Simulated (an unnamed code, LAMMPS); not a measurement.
# Settings and their price: amorphous Si (225 atoms)

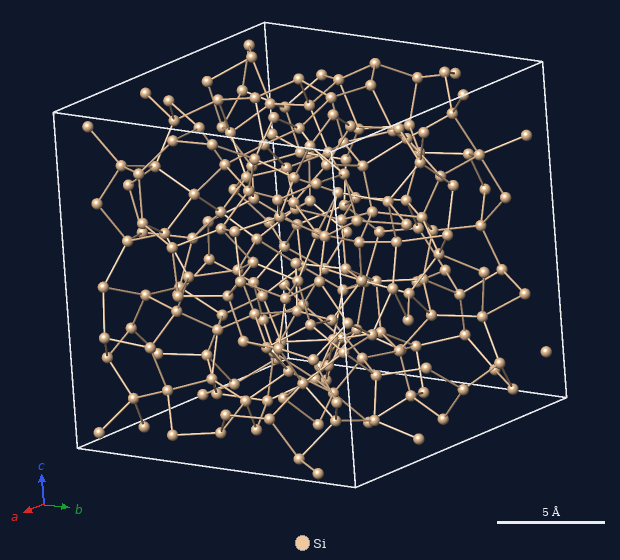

The cell (silicon light orange). Bonds to atoms that aren't drawn are left out. Some periodic images of atoms are drawn too.

Density of this cell: 2.36 g/cm³. The cell holds 225 atoms: 225 Si. Cell: a = 16.453 Å, b = 16.453 Å, c = 16.453 Å, α = 90.0°, β = 90.0°, γ = 90.0°. 225 atoms (225 Si) placed at random at 2.36 g/cm³, melted at 2500 K for 10 ps at fixed volume with the EDIP (Justo, Bazant, Kaxiras, Bulatov and Yip, Phys. Rev. B 58, 2539 (1998)). Quenched from 2500 K to 100 K at 6 K/ps and fixed volume, held 5 ps.

Geometry: as built.

Reference run: Kohn-Sham DFT, PBE, PAW (set soft_2), plane waves (unnamed code), cutoff 420 eV, Γ point, fermi-dirac smearing of 0.025 eV.

| Property | Result |
| --- | --- |
| r.m.s. force component | 0.3681 eV/Å |
| pressure | 0.9185 GPa |
| spacing of highest filled and lowest empty level | 0.0485 eV |
| SCF cycles | 10 |
| time | 91 s on 8 threads of Arm Neoverse V2, shared host |

**Question.** The same geometry is run again with each of these changes. How far do the results move, and how long does each run take?
- functional r2SCAN (500 eV)
- functional LDA
- functional HSE06, support functions
- functional PBEsol
- accuracy = "medium" and scf.lower_state_search = "light"

Differences are against the plane-wave reference (Kohn-Sham DFT, PBE, PAW (set soft_2), plane waves), whose r.m.s. force component is 0.368 eV/Å. Energies are set beside the reference only for runs with its functional, potentials and electron count. Times are for 8 threads of Arm Neoverse V2, shared host. The reference's time includes grids, which some other runs skip.

```
                                                     run  Δ force, r.m.s. (meV/Å)  share of r.m.s. force (%)  Δ energy (meV/atom)  Δ pressure (GPa)  cycles     time  host memory (GiB)
                                               reference                        -                          -                    -                 -      10     91 s                6.9
                              functional r2SCAN (500 eV)                     79.4                       21.6                    -             -1.09      15  2.7 min                 12
                                          functional LDA                     28.5                       7.73                    -             -3.33      10     77 s                6.4
                     functional HSE06, support functions                     97.1                       26.4                    -             -1.52      12   12 min                 13
                                       functional PBEsol                     18.4                       5.00                    -             -1.92      10     79 s                6.9
accuracy = "medium" and scf.lower_state_search = "light"                        0                     1.0e-4                    0                 0      10     83 s                6.9
```

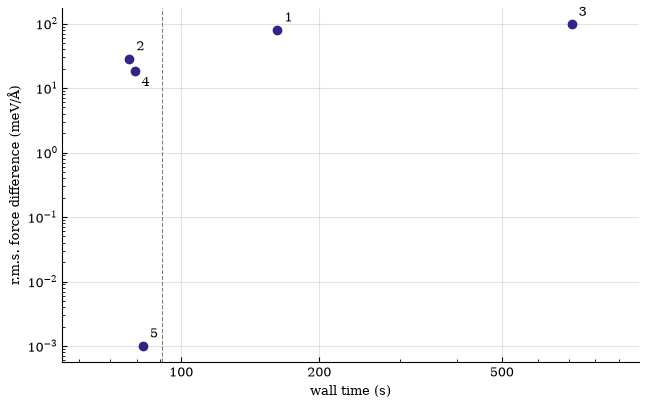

Force difference from the reference against wall time; the dashed line marks the reference's time. Points: 1 functional r2SCAN (500 eV); 2 functional LDA; 3 functional HSE06, support functions; 4 functional PBEsol; 5 accuracy = "medium" and scf.lower_state_search = "light".

Accuracy = "medium" and scf.lower_state_search = "light" had no effect here: forces stay within 0.002 meV/Å and the energy within 0.002 meV/atom. Among the changes of functional, dispersion, potentials or spin set against this reference that can be judged, functional r2SCAN (500 eV) moves the forces most, by 79 meV/Å r.m.s. (22 %). Left aside, for changing more than the model or being in doubt: functional HSE06, support functions (97 meV/Å). 

[Logs are printed without paths, hosts, clocks, repeated set-up lines and the standing remarks that a program may print on its own settings, such as how far it seeks lower states.]

[Hosts, paths, dates, database ids (printed as entryN), source tags and the programs' standing remarks are cut or masked in the printed files.]
